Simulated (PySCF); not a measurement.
# CaCl (SMILES [Cl][Ca]): levels of theory compared

Aim: a comparison of 4 runs (UM06-2X/STO-3G, UPBE0/STO-3G, UCCSDT/STO-3G, ROCCSD(T)/STO-3G) of CaCl. 

The calculation is run with PySCF 2.14.0.

11 further runs of the same task are left out: 11 set aside as unsound or not needed.

## (1) The molecule

CaCl: 2 atoms, total charge 0, spin state doublet. As SMILES, `[Cl][Ca]`. The Cl1–Ca2 distance was set to 5.202 Å, away from the relaxed value.

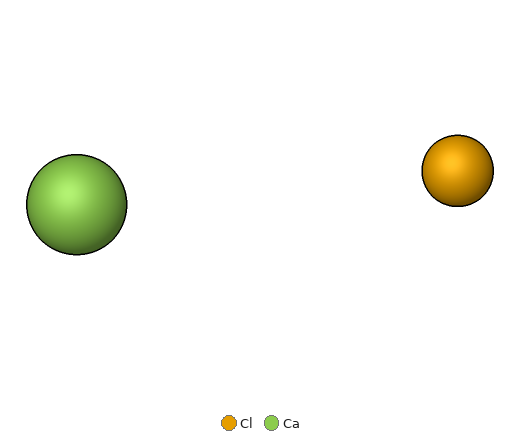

Viewed from a chosen angle; chlorine amber, calcium green.

## (2) A single-point energy at UM06-2X/STO-3G (run 1)

Input file start.xyz:

```xyz
2
CaCl
Cl     0.000000     0.000000    -2.837220
Ca     0.000000     0.000000     2.364380
```

Input file run.py:

```python
from pyscf import gto, dft

mol = gto.M(
    atom='start.xyz',
    verbose=3,
    max_memory=1860,
    basis='sto-3g',
    spin=1,
    charge=0,
)

ks = dft.UKS(mol)
ks.xc = 'm06-2x'
ks.grids.level = 5
ks.conv_tol = 1e-10
ks.kernel()
if not ks.converged:
    ks = ks.newton().run(ks.mo_coeff, ks.mo_occ)

e_final = ks.e_tot
print('Final energy', e_final)
```

The run is started by

```
OMP_NUM_THREADS=1 python run.py
```

What it wrote:

```text
WARN: HOMO -0.192654043185193 >= LUMO -0.192654043185198

WARN: HOMO -0.0328075427868165 >= LUMO -0.0991934078997723

WARN: HOMO -0.0179887252237972 >= LUMO -0.0766942204254157

WARN: HOMO -0.0216749028469165 >= LUMO -0.0840943734117077

WARN: HOMO -0.0203058300340347 >= LUMO -0.0869635827107354

WARN: HOMO -0.0200178573275405 >= LUMO -0.0864807909044709

WARN: HOMO -0.0267314491063539 >= LUMO -0.0687077175882639

WARN: HOMO 0.117041976769808 >= LUMO 0.0470924047120845

WARN: HOMO -0.112717988229685 >= LUMO -0.127672608826725

WARN: HOMO -0.0780160702114953 >= LUMO -0.0780160702112907

converged SCF energy = -1125.88904462541  <S^2> = 0.75000184  2S+1 = 2.0000018
Final energy -1125.8890446254077
```

Wall time 10 s (1 thread of Intel Xeon Platinum 8259CL at 2.50GHz (Skylake/Cascade Lake), shared host); peak memory 0.2 GiB.

## (3) A single-point energy at UPBE0/STO-3G (run 2)

Input file job.py:

```python
from pyscf import gto, dft

molecule = gto.M(
    atom=[
    ('Cl', (0.000000, 0.000000, -2.837220)),
    ('Ca', (0.000000, 0.000000, 2.364380)),
],
    spin=1,
    verbose=3,
    max_memory=1860,
    charge=0,
    basis='sto-3g',
)

myscf = dft.UKS(molecule)
myscf.xc = 'pbe0'
myscf.grids.level = 5
myscf.conv_tol = 1e-10
myscf.kernel()
if not myscf.converged:
    myscf = myscf.newton().run(myscf.mo_coeff, myscf.mo_occ)

e_final = myscf.e_tot
print('Final energy', e_final)
```

The run is started by

```
OMP_NUM_THREADS=1 python job.py
```

What it wrote:

```text
WARN: HOMO 0.00599124505265712 >= LUMO 0.00599124505266096

WARN: HOMO 0.00833382964740783 >= LUMO 0.00841340434556059

WARN: HOMO -0.0215115445180541 >= LUMO -0.0282589704255884

WARN: HOMO -0.0119068833953906 >= LUMO -0.0119033629115814

WARN: HOMO -0.113720728150268 >= LUMO -0.113571547253461

SCF not converged.
SCF energy = -1125.5528723238 after 50 cycles  <S^2> = 0.75026508  2S+1 = 2.0002651
converged SCF energy = -1125.55492987113  <S^2> = 0.75151614  2S+1 = 2.0015156
Final energy -1125.554929871129
```

Wall time 28 s (1 thread of Intel Xeon Platinum 8259CL at 2.50GHz (Skylake/Cascade Lake), shared host); peak memory 0.29 GiB.

Run 3 isn't shown in full; the table further down has it.

## (4) A single-point energy at ROCCSD(T)/STO-3G (run 4)

Input file job.py:

```python
from pyscf import gto, scf, cc

mol = gto.M(
    atom='''
Cl       0.000000       0.000000      -2.837220
Ca       0.000000       0.000000       2.364380
''',
    spin=1,
    max_memory=1860,
    basis='sto-3g',
    verbose=4,
)

myscf = scf.ROHF(mol)
myscf.conv_tol = 1e-10
myscf.kernel()
if not myscf.converged:
    myscf = myscf.newton().run(myscf.mo_coeff, myscf.mo_occ)

mycc = cc.CCSD(myscf, frozen=10)
mycc.kernel()
e_t = mycc.ccsd_t()
etot = mycc.e_tot + e_t
print('E = %.10f Eh' % etot)
```

The run is started by

```
OMP_NUM_THREADS=1 python job.py
```

What it wrote:

```text
PySCF version 2.14.0

[... 75 lines left out ...]
SCF not converged.
SCF energy = -1124.50477354337
[... 45 lines left out ...]
WARN: RCCSD method does not support ROHF method. ROHF object is converted to UHF object and UCCSD method is called.
[... 25 lines left out ...]
UCCSD converged
[... 2 lines left out ...]
E = -1124.5639964780 Eh
```

Run time: 1.2 s. Hardware: 1 thread of Intel Xeon Platinum 8259CL at 2.50GHz (Skylake/Cascade Lake), shared host; peak memory 0.12 GiB.

## (5) Overview of the runs

```
run             level  integration grid  frozen core orbitals   energy (Eh)  dipole moment (D) of the reference  HOMO energy (eV)  LUMO energy (eV)  wall time
  1    UM06-2X/STO-3G                 5                     –  -1125.889045                                0.04             -3.73             -2.99       10 s
  2      UPBE0/STO-3G                 5                     –  -1125.554930                                5.40             -3.61             -2.70       28 s
  3     UCCSDT/STO-3G                 –                    10  -1124.564071                                0.09             -4.10              1.68      2.4 s
  4  ROCCSD(T)/STO-3G                 –                    10  -1124.563996                                0.04                 –                 –      1.2 s
```

## (6) What came out

| quantity | value |
| --- | --- |
| run 4: total energy | -1124.56400 Eh |
| run 4: dipole moment (Hartree–Fock density) | 0.04 D |
| run 4: correlation energy (10 core orbitals frozen) | -32.9 mEh |
| run 4: (T) correction | -0.18 mEh |
| run 4: ⟨S²⟩ of the reference determinant | 0.750 |
| run 4: T1 diagnostic | 0.001 |

Totals of different functionals can't be ranked against each other. In runs 1, 2, 3, 4 the basis is minimal, so the values are rough. All runs together took 41 s, the longest 28 s.
